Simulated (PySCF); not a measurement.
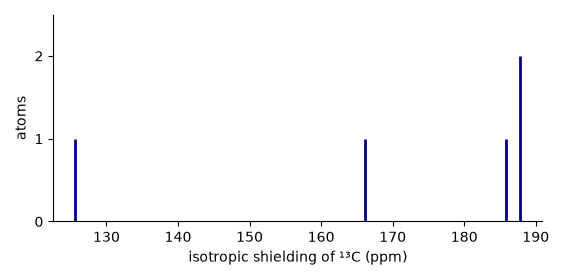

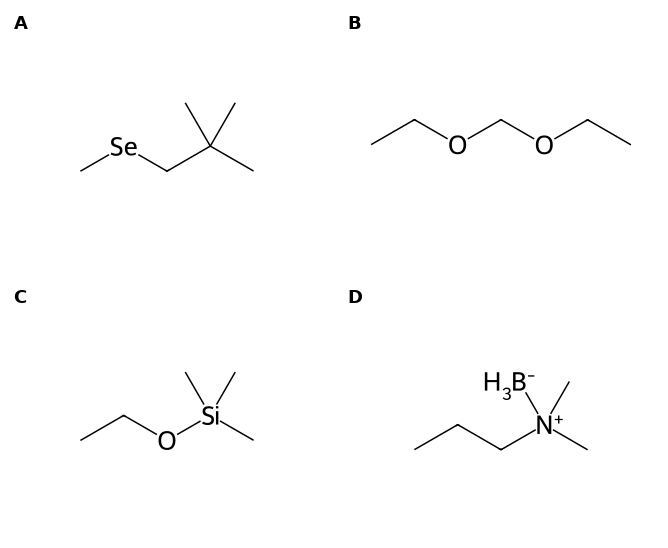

The sticks are computed shieldings of one of the molecules, for one fixed geometry (GFN2-xTB) with near-equal lines merged to their mean. Low shielding means a high chemical shift. Method: GIAO PBE0/pcSseg-1 NMR shielding, non-relativistic, gas phase (PySCF 2.14.0).

Which molecule gives this pattern?

C, `CCO[Si](C)(C)C`. Its 5 C atoms give lines at 125.7, 166.1, 185.8, 187.8 (2 atoms) ppm.

The geometry is semi-empirical. Around Si such bond lengths and angles can be off by a tenth of an ångström or more and by several degrees, and values that hang on the shape move with them.

Timing: 4 timed runs behind this (PBE0/pcSseg-1 NMR shielding; inputs of 19 to 23 atoms) needed 19 to 38 s of wall time each, on one thread (processor not recorded).
